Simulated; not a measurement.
# Run report: MgSO, geometry relaxation (part 1 of 4)

MgSO (slab, 3 atoms in the cell), computed with DFT PBE+D3(BJ), scalar-relativistic, plane waves, PAW, PAW set soft_1, spin-polarised.

The input holds or restrains some coordinates. Forces given for the steps count only the free coordinates. Figures and captions count atoms from 1; the log counts them from 0 in places.

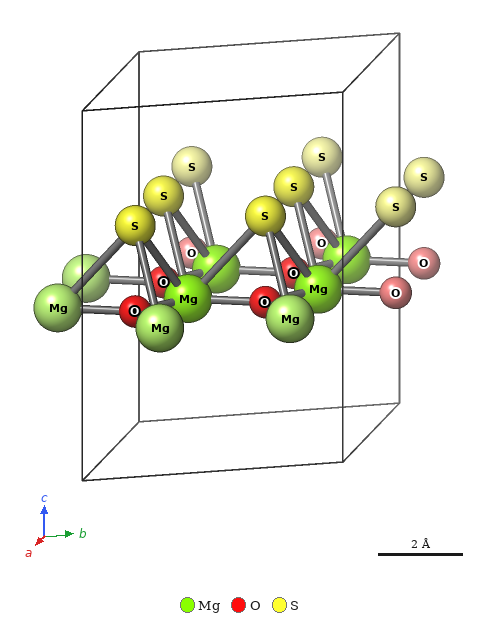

Figure 1. The starting structure (ball-and-stick view of the 2 × 2 repeat of the cell, with the vacuum cut short, seen slightly off an axis; neighbours outside the cell are drawn fainter). An atom can appear more than once, as a periodic image.

## Input
```yaml
crystal:
  lattice:
    - [3.2945171183, 0.0, 0.0]
    - [-1.6472585592, 2.8531355176, 0.0]
    - [0.0, 0.0, 15.5]
  atoms:
    - { symbol: Mg, position: [0.3333333333, 0.6666666667, 0.2580645161] }
    - { symbol: O, position: [0.6666666667, 0.3333333333, 0.2580645161] }
    - { symbol: S, position: [0.6666666667, 1.3333333333, 0.3948100984], spin: 2.0 }
basis:
  ecutwfc: 420
kpoints:
  mp_grid: { grid: [9, 9, 1] }
hamiltonian:
  xc: pbe
  pseudopotentials: { kind: paw, paw: { folder: soft_1 } }
  dispersion: d3bj
scf:
  occupations: { method: gaussian, width: 0.05 }
output:
  forces: true
  eigenvalues: true
  populations: true
magnetization:
  spin_polarized: true
relax:
  adjacent_minimum: "off"
  f_tol: 0.025
  max_steps: 16
  constraints: [{ sites: [0, 1] }, { sites: [2], fix: xy }]
efield:
  axis: 3
  dipole_correction: true
  ramp_width: 0.04
```

Hardware: 1 thread of Arm Neoverse V2, 24 GiB of memory available, shared host.

Run as:
```bash
dft run input.yaml --threads 1 --pin off --max-ram 3072MiB --backend cpu --events-out ev --progress --plain --runs-dir out
```

## Log
```
Engine: dft, aarch64-unknown-linux-gnu
Pseudopotentials: kind: paw
Pseudopotential: Mg, paw, valence charge 10, recommended cutoff 420 eV (normal), [file]
Pseudopotential: O, paw, valence charge 6, recommended cutoff 420 eV (normal), [file]
Pseudopotential: S, paw, valence charge 6, recommended cutoff 420 eV (normal), [file]
Functional definition: PBE
  parameter kappa = 0.804
  parameter beta = 0.06672455060314922
  exchange = pbe_x(kappa = kappa, mu = beta*pi^2/3)
  correlation = pbe_c(beta = beta)
Crystal: 3 atoms, lattice volume = 145.695 Å³
Basis set: ecut = 420 eV, 2907 PW (Γ), exchange–correlation on 48×48×216 points (8 copies of the dense FFT grid, shifted against one another)
Bands: 16, of which v1, the nominal top of the filled ones, is band 11 counted from 1 (10 counted from 0)
Symmetry: 6 space group operations
k-points: 12 of 81 (time reversal used)
Non-local potential: Mg, projectors of the file, l = 0: 3, l = 1: 2, l = 2: 1
Non-local potential: O, projectors of the file, l = 0: 2, l = 1: 2, l = 2: 1
Non-local potential: S, projectors of the file, l = 0: 2, l = 1: 2, l = 2: 1
PAW form: soft (Blöchl's): semilocal exchange-correlation on the pseudo side does not see the compensation charge
PAW one-centre angular grid: Mg, 110 points (default); XC on 64 Gauss nodes
PAW one-centre angular grid: O, 110 points (default); XC on 64 Gauss nodes
PAW one-centre angular grid: S, 110 points (default); XC on 64 Gauss nodes
Initial density: superposition of atomic densities (neutral atoms: chi_scale 0, normalization atom)
Starting moments: Σ|m| = 2 μB on 1 of 3 sites
Initial wavefunctions: pseudopotential atomic-orbital guess
Functional: x = pbe(κ = 0.804, μ = 0.2195149727645171), c = pbe(β = 0.06672455060314922)
```

The PBE+D3(BJ) relaxation behind this (3 atoms in its input) took 60 s (wall time) on one thread of Arm Neoverse V2. The machine was shared, and the program was a development build.
